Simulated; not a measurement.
Ligand exchange: Ge3SiH10 + Si(CH3)(SiH3)Cl2 → Ge3Si2H12 + SiH(CH3)Cl2

Gas-phase species: Ge3SiH10 `[GeH3][SiH2][GeH2][GeH3]`, singlet; Si(CH3)(SiH3)Cl2, singlet; Ge3Si2H12 `[SiH3][GeH2][GeH2][SiH2][GeH3]`, singlet; SiH(CH3)Cl2 (methyldichlorosilane), singlet. The partners trade H for SiH3: Ge–H and Si–SiH3 bonds give way to Ge–SiH3 and Si–H.

Shapes, held fixed at every level: PBE0-D4/def2-TZVP. Flexible molecules stand in one conformer, not always the lowest. Programs: an electronic-structure code. Electronic energies: no zero-point or thermal term.

| level | kind | ΔE (kJ/mol) | less CCSD(T)/def2-TZVPP |
| --- | --- | --- | --- |
| r2SCAN-D4/def2-TZVPP | meta-GGA | -22.9 | +3.9 |
| B3LYP-D4/def2-TZVPP | global hybrid | -22.9 | +3.9 |
| B2PLYP/def2-TZVPP | double hybrid | -24.1 | +2.7 |
| MP2/def2-SVP | perturbation theory | -27.4 | -0.6 |
| MP2/def2-TZVPP | perturbation theory | -29.9 | -3.1 |
| CCSD(T)/def2-SVP | coupled cluster or CI | -24.5 | +2.3 |
| CCSD/def2-TZVPP | coupled cluster or CI | -26.9 | -0.1 |
| CCSD(T)/def2-TZVPP | coupled cluster or CI | -26.8 | 0.0 |

The highest level, CCSD(T)/def2-TZVPP, gives ΔE = -26.8 kJ/mol; the levels span -29.9 to -22.9. The column of differences is taken from that level and isn't an error. No measured value is set beside it here. Relativity is left out for Ge. Outer-core shells of Ge are correlated, in sets that cover them unevenly.

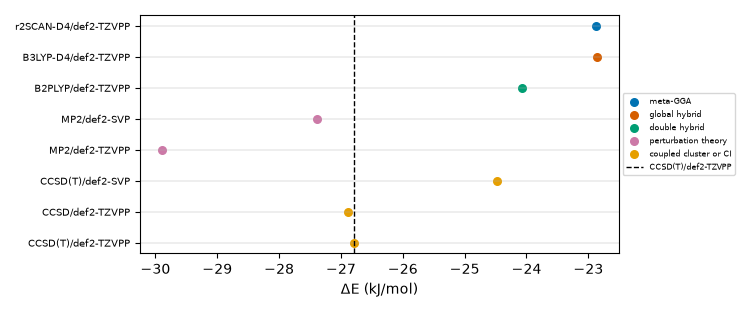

The values of the table, level by level.

Run times: 21 timed runs behind this (inputs of 8 to 17 atoms) took 2.1 s to 3.5 min of wall time each (median 5.5 s), on 2 to 4 threads (processor not recorded), plus one NVIDIA H100 GPU for 10 of the runs. Some GPUs were shared, so the times are rough. The program was a development build.
